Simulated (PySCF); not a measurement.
Spin–spin coupling calculation of C$_{7}$H$_{10}$S

C$_{7}$H$_{10}$S, SMILES CC(C)c1cccs1, computed with PBE0/def2-SVPD indirect spin-spin coupling, non-relativistic, gas phase (PySCF 2.14.0).

The geometry comes from this level: GFN2-xTB. It belongs to a series of runs on one base structure; here: PBE0/def2-SVPD; grid level 1. Figures and captions count atoms from 1; the log counts them from 0 in places.

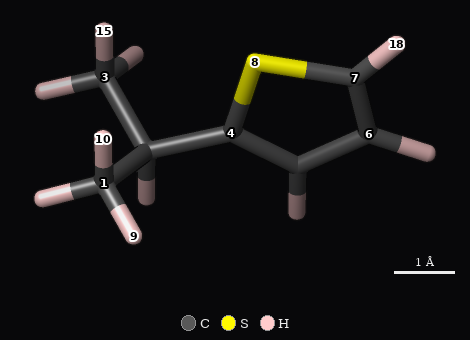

The structure as given in the input (stick view, seen at a tilt; atoms are numbered from 1 in the order of the input). Bond lengths as drawn: C–C 1.35 to 1.53 Å, C–H 1.07 to 1.10 Å and C–S 1.72 to 1.74 Å.

### Input
```
{"job": {"kind": "j", "xc": "PBE0", "basis": "def2-SVPD", "grid": 1}, "charge": 0, "multiplicity": 1}
C     -1.625512    -0.795294     1.091730
C     -1.040898    -0.316518    -0.239000
C     -1.756227     0.949964    -0.714039
C      0.427423    -0.071492    -0.105755
C      1.451007    -0.690467    -0.751179
C      2.726153    -0.205598    -0.376356
C      2.654248     0.777504     0.552932
S      1.029311     1.132563     0.989822
H     -1.118701    -1.697304     1.428444
H     -1.503048    -0.026212     1.851578
H     -2.685511    -1.012280     0.982053
H     -1.176493    -1.104583    -0.988959
H     -2.818498     0.757324    -0.844497
H     -1.344388     1.288355    -1.662383
H     -1.633717     1.744312     0.019228
H      1.303564    -1.471863    -1.476185
H      3.650117    -0.576133    -0.784028
H      3.452411     1.324041     1.014937
```

The first line tells a small driver script what to run in PySCF; the rest is the geometry in Å.

Run on 1 CPU thread, shared host.

Launch command:
```bash
OMP_NUM_THREADS=1 python <driver script> task.json out
```

### Log
```
final grid: 67296 points
cycle   1  E = -670.1334411960  dE =  1.144e+00  |g| = 4.058e-01  |ddm| = 9.008e+00
cycle   2  E = -670.1133092526  dE =  2.013e-02  |g| = 4.899e-01  |ddm| = 2.391e+00
cycle   3  E = -670.1780921907  dE = -6.478e-02  |g| = 9.025e-02  |ddm| = 1.539e+00
cycle   4  E = -670.1803090153  dE = -2.217e-03  |g| = 3.451e-02  |ddm| = 3.596e-01
cycle   5  E = -670.1806252469  dE = -3.162e-04  |g| = 7.640e-03  |ddm| = 1.003e-01
cycle   6  E = -670.1806393611  dE = -1.411e-05  |g| = 2.786e-03  |ddm| = 2.504e-02
cycle   7  E = -670.1806412945  dE = -1.933e-06  |g| = 6.241e-04  |ddm| = 7.537e-03
cycle   8  E = -670.1806413790  dE = -8.451e-08  |g| = 3.170e-04  |ddm| = 1.950e-03
cycle   9  E = -670.1806414050  dE = -2.591e-08  |g| = 6.264e-05  |ddm| = 8.051e-04
cycle  10  E = -670.1806414060  dE = -1.043e-09  |g| = 1.821e-05  |ddm| = 2.843e-04
cycle  11  E = -670.1806414061  dE = -9.413e-11  |g| = 4.757e-06  |ddm| = 9.740e-05
converged SCF energy = -670.1806414061

Indirect spin-spin couplings (Hz)
  i      j    bonds     total        FC       PSO       DSO        SD
  0 C    1 C    1     74.555    74.514    -0.195     0.236         -
  0 C    2 C    2     -1.302    -1.141    -0.174     0.014         -
  0 C    3 C    2     -7.614    -7.461    -0.225     0.072         -
  0 C    4 C    3      4.750     4.693     0.086    -0.029         -
  0 C    5 C    4     -1.706    -1.695     0.037    -0.048         -
  0 C    6 C    4      2.234     2.304    -0.014    -0.056         -
  0 C    7 S    3      1.269     1.343    -0.080     0.006         -
  0 C    8 H    1    159.701   158.076     0.882     0.743         -
  0 C    9 H    1    159.631   157.966     0.862     0.803         -
  0 C   10 H    1    156.877   155.198     0.955     0.724         -
  0 C   11 H    2     -7.247    -7.243     0.077    -0.081         -
  0 C   12 H    3      2.125     2.102    -0.009     0.032         -
  0 C   13 H    3     11.203    11.342     0.284    -0.423         -
  0 C   14 H    3      3.508     3.478    -0.031     0.061         -
  0 C   15 H    4     -1.105    -1.086     0.110    -0.130         -
  0 C   16 H    5      0.400     0.466     0.173    -0.239         -
  0 C   17 H    5     -0.864    -0.743     0.138    -0.260         -
  1 C    2 C    1     74.679    74.641    -0.198     0.236         -
  1 C    3 C    1    109.050   109.939    -1.226     0.337         -
  1 C    4 C    2      3.526     3.775    -0.264     0.016         -
  1 C    5 C    3      8.166     8.232    -0.008    -0.058         -
  1 C    6 C    3      1.421     1.569    -0.076    -0.071         -
  1 C    7 S    2      4.242     4.490    -0.254     0.006         -
  1 C    8 H    2     -6.667    -6.710     0.066    -0.023         -
  1 C    9 H    2     -7.517    -7.616     0.086     0.013         -
  1 C   10 H    2     -6.113    -6.163     0.090    -0.040         -
  1 C   11 H    1    163.718   161.952     0.587     1.179         -
  1 C   12 H    2     -6.104    -6.154     0.091    -0.040         -
  1 C   13 H    2     -6.673    -6.715     0.066    -0.024         -
  1 C   14 H    2     -7.522    -7.622     0.086     0.014         -
  1 C   15 H    3      4.506     4.533    -0.110     0.084         -
  1 C   17 H    4      1.051     1.241     0.173    -0.364         -
  2 C    3 C    2     -7.460    -7.308    -0.224     0.072         -
  2 C    4 C    3      4.744     4.687     0.087    -0.031         -
  2 C    5 C    4     -1.599    -1.586     0.037    -0.049         -
  2 C    6 C    4      2.148     2.219    -0.015    -0.056         -
  2 C    7 S    3      1.371     1.446    -0.081     0.006         -
  2 C    8 H    3     11.190    11.329     0.284    -0.423         -
  2 C    9 H    3      3.508     3.478    -0.031     0.061         -
  2 C   10 H    3      2.098     2.074    -0.008     0.031         -
  2 C   11 H    2     -7.171    -7.168     0.079    -0.082         -
  2 C   12 H    1    156.791   155.111     0.956     0.724         -
  2 C   13 H    1    159.791   158.165     0.882     0.743         -
  2 C   14 H    1    159.450   157.781     0.865     0.804         -
  2 C   15 H    4     -1.062    -1.041     0.115    -0.136         -
  2 C   16 H    5      0.407     0.474     0.174    -0.241         -
  2 C   17 H    5     -0.822    -0.700     0.138    -0.260         -
  3 C    4 C    1    165.850   172.516    -6.978     0.312         -
  3 C    5 C    2     -5.170    -5.167    -0.040     0.036         -
  3 C    6 C    2     12.891    13.739    -0.890     0.042         -
  3 C    7 S    1    -13.515    -8.312    -5.265     0.062         -
  3 C    8 H    3      2.502     2.357    -0.127     0.272         -
  3 C    9 H    3      3.738     3.701    -0.187     0.223         -
  3 C   10 H    3     10.910    10.975     0.230    -0.296         -
  3 C   11 H    2     -5.880    -5.798    -0.276     0.194         -
  3 C   12 H    3     10.986    11.052     0.230    -0.296         -
  3 C   13 H    3      2.494     2.351    -0.127     0.270         -
  3 C   14 H    3      3.793     3.761    -0.191     0.223         -
  3 C   15 H    2      2.659     3.940    -1.075    -0.206         -
  3 C   16 H    3     10.867    11.064     0.253    -0.450         -
  3 C   17 H    3      3.804     4.201     0.094    -0.491         -
  4 C    5 C    1    134.557   138.566    -4.273     0.263         -
  4 C    6 C    2     -4.662    -4.698     0.019     0.017         -
  4 C    7 S    2     -0.273    -0.037    -0.235    -0.002         -
  4 C    8 H    4     -0.199    -0.234    -0.028     0.063         -
  4 C    9 H    4     -0.386    -0.334     0.169    -0.222         -
  4 C   10 H    4      0.570     0.622     0.215    -0.267         -
  4 C   11 H    3      4.880     5.022    -0.354     0.213         -
  4 C   12 H    4      0.576     0.628     0.217    -0.269         -
  4 C   13 H    4     -0.204    -0.235    -0.021     0.051         -
  4 C   14 H    4     -0.389    -0.333     0.171    -0.227         -
  4 C   15 H    1    207.973   206.728     0.200     1.044         -
  4 C   16 H    2      2.058     2.892    -0.527    -0.308         -
  4 C   17 H    3     11.183    11.454     0.256    -0.527         -
  5 C    6 C    1    163.317   170.067    -7.003     0.252         -
  5 C    7 S    2     -0.882    -0.491    -0.386    -0.005         -
  5 C   11 H    4     -0.365    -0.295     0.140    -0.210         -
  5 C   15 H    2      1.878     2.700    -0.524    -0.299         -
  5 C   16 H    1    209.304   208.172     0.178     0.954         -
  5 C   17 H    2      0.657     1.906    -0.804    -0.444         -
  6 C    7 S    1    -13.149    -8.393    -4.804     0.048         -
  6 C    9 H    5     -0.302    -0.118     0.024    -0.208         -
  6 C   11 H    4     -0.350    -0.135     0.094    -0.310         -
  6 C   14 H    5     -0.291    -0.103     0.025    -0.213         -
  6 C   15 H    3     12.590    12.774     0.327    -0.511         -
  6 C   16 H    2      2.811     4.086    -0.902    -0.373         -
  6 C   17 H    1    229.792   228.926    -0.146     1.011         -
  7 S    9 H    4      0.166     0.053     0.017     0.096         -
  7 S   10 H    4      0.153     0.182     0.045    -0.073         -
  7 S   11 H    3      2.000     2.117    -0.008    -0.109         -
  7 S   12 H    4      0.171     0.200     0.044    -0.073         -
  7 S   14 H    4      0.175     0.059     0.019     0.098         -
  7 S   15 H    3      1.280     1.418     0.005    -0.144         -
  7 S   16 H    3      1.501     1.614     0.034    -0.146         -
  7 S   17 H    2      7.184     8.190    -0.932    -0.075         -
  8 H    9 H    2    -13.756   -13.471     1.914    -2.199         -
  8 H   10 H    2    -13.598   -13.188     2.045    -2.456         -
  8 H   11 H    3      2.484     2.437     0.192    -0.145         -
  8 H   12 H    4     -0.228     0.139     1.106    -1.473         -
  8 H   13 H    4      1.916     2.343     1.319    -1.746         -
  8 H   14 H    4     -0.466    -0.113     1.111    -1.464         -
  8 H   16 H    6     -0.221    -0.027     0.420    -0.614         -
  8 H   17 H    6     -0.324     0.025     0.474    -0.823         -
  9 H   10 H    2    -13.539   -13.197     1.973    -2.315         -
  9 H   11 H    3      9.284     9.983     1.884    -2.584         -
  9 H   12 H    4     -0.237    -0.182     0.372    -0.428         -
  9 H   13 H    4     -0.465    -0.112     1.113    -1.467         -
  9 H   14 H    4      0.371    -0.179    -1.060     1.609         -
  9 H   15 H    5     -0.244     0.063     0.827    -1.135         -
  9 H   16 H    6     -0.375    -0.002     0.652    -1.025         -
  9 H   17 H    6     -0.410     0.043     0.388    -0.841         -
 10 H   11 H    3      2.722     2.703     0.215    -0.196         -
 10 H   12 H    4      0.375    -0.011    -0.928     1.314         -
 10 H   13 H    4     -0.233     0.133     1.105    -1.472         -
 10 H   14 H    4     -0.239    -0.183     0.377    -0.434         -
 10 H   15 H    5     -0.319    -0.141     0.604    -0.782         -
 10 H   16 H    6     -0.168     0.129     0.721    -1.018         -
 10 H   17 H    6     -0.503    -0.094     0.714    -1.122         -
 11 H   12 H    3      2.719     2.702     0.221    -0.204         -
 11 H   13 H    3      2.493     2.448     0.195    -0.150         -
 11 H   14 H    3      9.296     9.995     1.884    -2.583         -
 11 H   15 H    4      0.313    -0.203    -1.184     1.699         -
 11 H   16 H    5     -0.243    -0.008     0.637    -0.872         -
 11 H   17 H    5      0.242     0.771     0.872    -1.401         -
 12 H   13 H    2    -13.596   -13.184     2.049    -2.460         -
 12 H   14 H    2    -13.578   -13.241     1.970    -2.307         -
 12 H   15 H    5     -0.312    -0.131     0.610    -0.791         -
 12 H   16 H    6     -0.165     0.134     0.721    -1.020         -
 12 H   17 H    6     -0.497    -0.088     0.714    -1.123         -
 13 H   14 H    2    -13.742   -13.460     1.917    -2.199         -
 13 H   16 H    6     -0.227    -0.028     0.428    -0.627         -
 13 H   17 H    6     -0.325     0.026     0.472    -0.823         -
 14 H   15 H    5     -0.248     0.064     0.833    -1.145         -
 14 H   16 H    6     -0.375     0.002     0.656    -1.033         -
 14 H   17 H    6     -0.417     0.041     0.389    -0.847         -
 15 H   16 H    3      3.260     3.432     0.448    -0.620         -
 16 H   17 H    3      5.037     5.335     0.592    -0.891         -
```

### Summary

```json
{"quantity": "outcome", "value": "converged"}
{"quantity": "total energy", "value": "−670.180641 hartree"}
{"quantity": "HOMO", "value": "−6.56 eV"}
{"quantity": "LUMO", "value": "−0.28 eV"}
{"quantity": "dipole moment", "value": "0.79 D"}
{"quantity": "wall time", "value": "58 s"}
{"quantity": "peak memory", "value": "1 GiB"}
```

Settings chosen away from the usual ones: PBE0/def2-SVPD; grid level 1.

Hardware used: one thread of Arm Neoverse V1. The machine was shared with other jobs.
